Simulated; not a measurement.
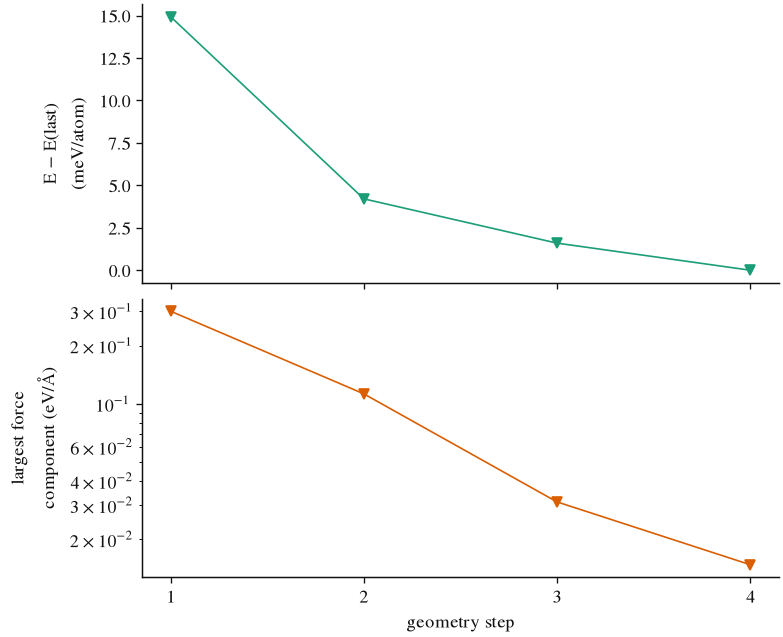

History of a geometry optimisation. The run: AcSe₂ (R-3m, 3 atoms in the cell), by DFT PBE, scalar-relativistic, plane waves, PAW; cutoff 600 eV, 6×6×6 k-mesh, Gaussian smearing of 0.05 eV. The volume is held, while cell shape and atoms may move. A closing SCF on a freshly chosen basis isn't drawn.

The optimisation met its thresholds at geometry 4, counting the start as the first. The energy fell by about 15 meV/atom from the first step to the last. The largest force component goes from about 0.3 eV/Å at the start to 0.015 eV/Å at the end. The cell changes shape at fixed volume (not drawn): a, b and c change by −3 %, −3 % and −3 %.

The PBE fixed-volume relaxation behind this (3 atoms in its input) took 73 s of wall time on 2 threads (processor not recorded). The program was a development build.
